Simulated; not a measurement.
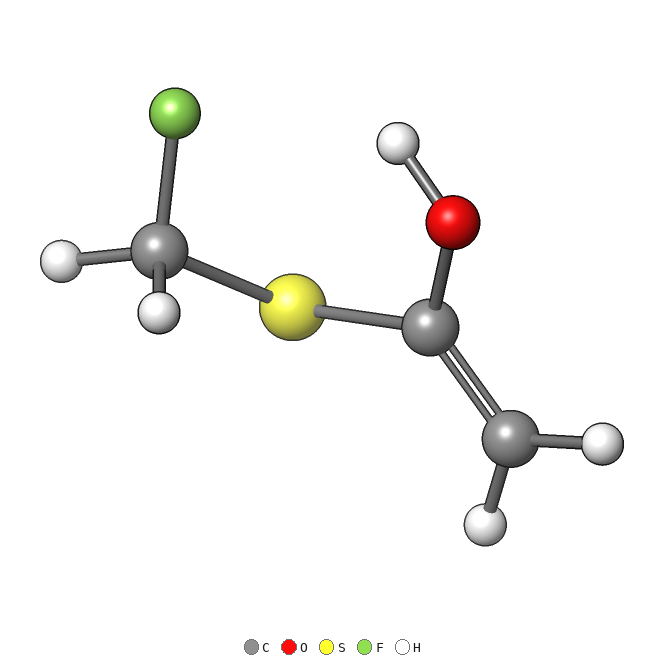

The picture shows a molecular structure as a ball-and-stick model. Double and triple bonds are drawn as two and three sticks.

Computed geometry: PBE0-D4/def2-TZVP optimisation. No frequency run is at hand to confirm it as a minimum.

Description:

It has 11 atoms: 3 carbon, 5 hydrogen, 1 fluorine, 1 oxygen and 1 sulfur (C₃H₅FOS). As SMILES it reads `C=C(O)SCF`. It has no ring. Among its groups: alkene, thioether, C–F bond. The point group is C1. Coordination: 2 C trigonal planar; 1 O bent; 1 S bent; 1 C tetrahedral.

More results for the same structure follow; atom numbers are the same in all pictures, views and colours differ.

Geometry

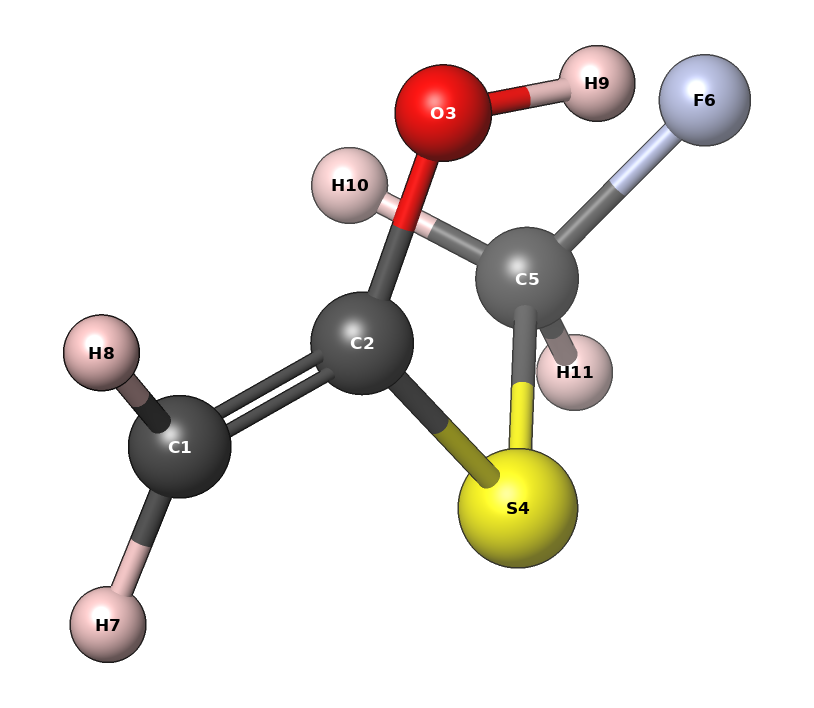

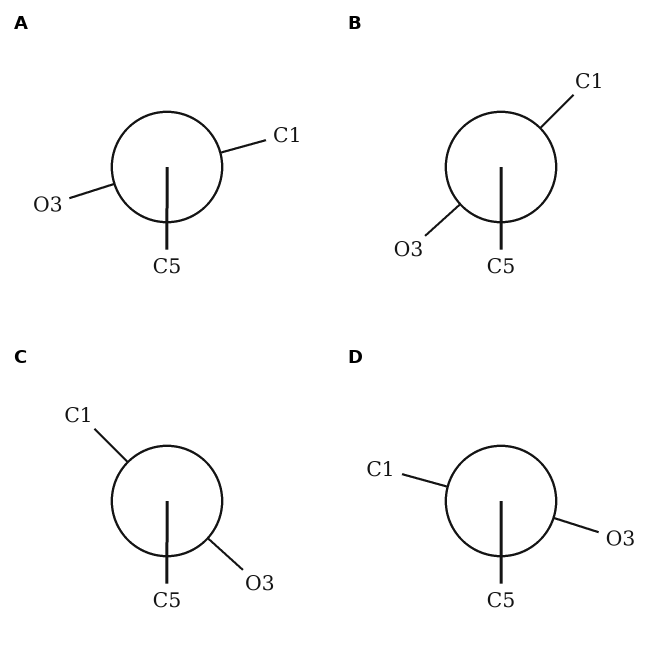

Distant atoms are faded towards the background colour. Bonds that would overlap in a projection are set slightly apart. No frequency run is at hand to confirm it as a minimum.

Which Newman projection shows the view along S4–C2, with S4 in front?

C. The torsion angle C5–S4–C2–O3 is −48°, synclinal (gauche).

Dipole moment

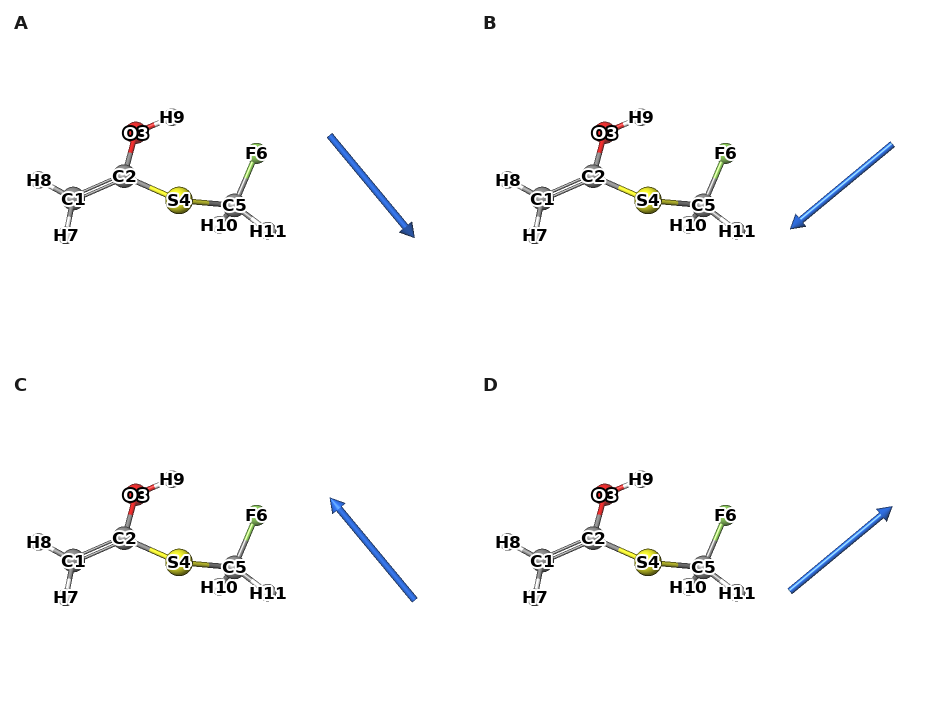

The same molecule four times, each with an arrow. No frequency run is at hand to confirm it as a minimum. Method: RKS PBE-D4/def2-TZVPP.

Which arrow points along the dipole moment, from the negative to the positive end?

A. The dipole moment is 1.44 D; it points from the side of H8 to the side of H11 (the outermost atoms at the two ends).

Levels of theory compared

No frequency run is at hand to confirm it as a minimum. Program: an electronic-structure code.

Tabulate HOMO–LUMO gap (eV) at these levels: B3LYP-D4/def2-TZVPP; PBE-D4/def2-TZVPP; PBE0-D4/def2-TZVPP; r2SCAN-D4/def2-TZVPP; ωB97M-V/def2-TZVPP; ωB97X-V/def2-TZVPP.

```tsv
level	HOMO–LUMO gap (eV)
B3LYP-D4/def2-TZVPP	6.22
PBE-D4/def2-TZVPP	4.56
PBE0-D4/def2-TZVPP	6.68
r2SCAN-D4/def2-TZVPP	4.98
ωB97M-V/def2-TZVPP	10.88
ωB97X-V/def2-TZVPP	11.15
```

Charges

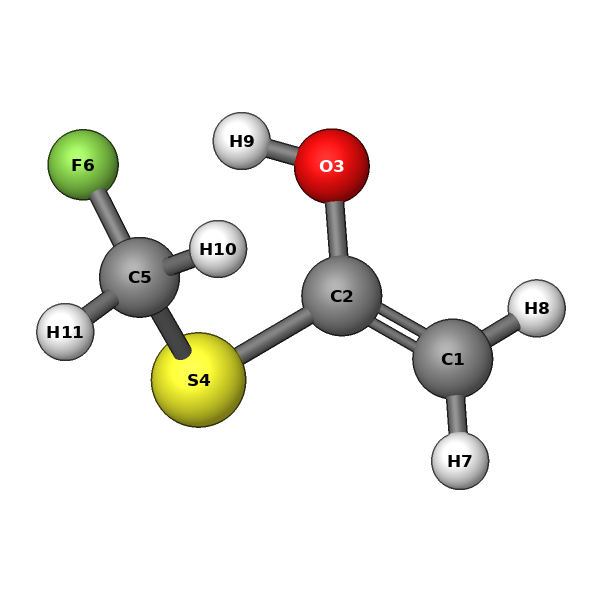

The questions are on Mulliken charges. No frequency run is at hand to confirm it as a minimum. Level of theory: RKS ωB97M-V/def2-TZVPP.

Give the Mulliken charges atom by atom.

```
atom  value (e)
  C1      −0.27
  C2       0.13
  O3      −0.28
  S4      −0.01
  C5      −0.05
  F6      −0.23
  H7       0.11
  H8       0.10
  H9       0.20
 H10       0.15
 H11       0.14
```

Mulliken values depend strongly on the basis set and can even reverse the polarity of a bond.

Wall times with 11 atoms in the input: PBE-D4/def2-TZVPP single point, 2 s; PBE0-D4/def2-TZVPP single point, 2.3 s; r2SCAN-D4/def2-TZVPP single point, 2.9 s; B3LYP-D4/def2-TZVPP single point, 3.6 s; wB97X-V/def2-TZVPP single point, 5.5 s; wB97M-V/def2-TZVPP single point, 7.5 s; PBE0-D4/def2-TZVP relaxation, 26 s. They ran on 4 threads of Intel Xeon Platinum 8488C. Launch command: `dft run in.yaml --threads 4 --pin off --events-out ev --progress --plain --max-ram 10444MiB`. Each time covers all that its run computed. The hosts were shared, and the program was a development build.
